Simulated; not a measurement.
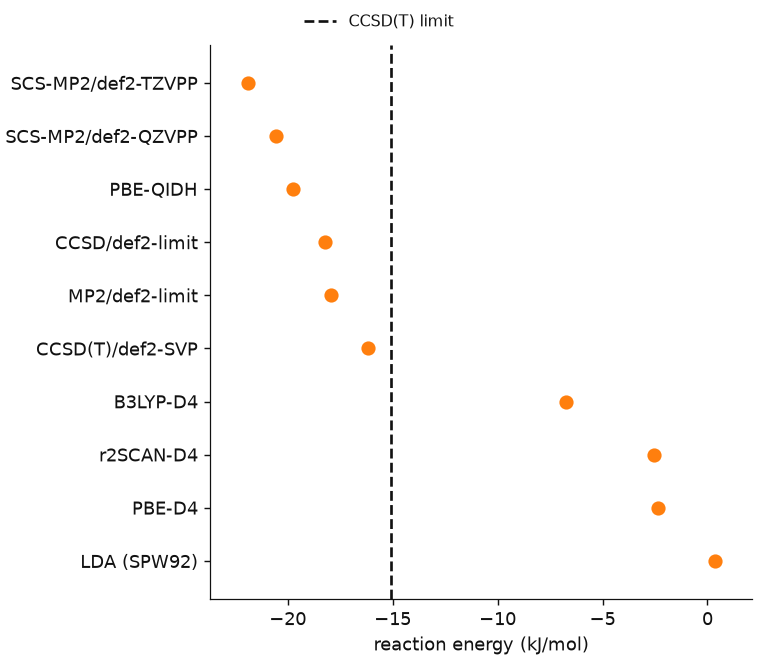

Electronic reaction energy of C₂H₃F₃Te (C[Te]C(F)(F)F) + CH₄ (C) → C₂H₆Te (C[Te]C) + CHF₃ (FC(F)F) (SMILES in brackets) at several levels (functionals in def2-TZVPP unless a basis is named), isolated molecules at PBE0-D4 triple-zeta geometries, minima by their frequencies, no zero-point or thermal terms. The line is frozen-core CCSD(T) at the basis limit (MP2 extrapolated from triple and quadruple zeta, plus CCSD(T) less MP2 in a smaller set). PBE-QIDH holds a correlation term that converges slowly with the basis, so part of the distance to the limit is basis error. No dispersion term is added to PBE-QIDH. The distance of SCS-MP2/def2-TZVPP, SCS-MP2/def2-QZVPP and CCSD(T)/def2-SVP to the limit includes basis error. Core potentials past Kr.

### What range do the values span, the line included?

From −21.9 kJ/mol (SCS-MP2/def2-TZVPP) to 0.3 kJ/mol (LDA (SPW92)).

### Give the values.

```csv
level,kJ/mol,less CCSD(T) limit
SCS-MP2/def2-TZVPP,−21.9,−6.8
SCS-MP2/def2-QZVPP,−20.6,−5.5
PBE-QIDH,−19.8,−4.7
CCSD/def2-limit,−18.2,−3.2
MP2/def2-limit,−17.9,−2.9
CCSD(T)/def2-SVP,−16.2,−1.1
B3LYP-D4,−6.7,8.3
r2SCAN-D4,−2.5,12.5
PBE-D4,−2.4,12.7
LDA (SPW92),0.3,15.4
CCSD(T) limit,−15.1,0.0
```

Caveats: outer-core shells are correlated without core-valence functions, which makes the correlated values less sure; spin-orbit coupling is left out, and with Te it can shift these values.
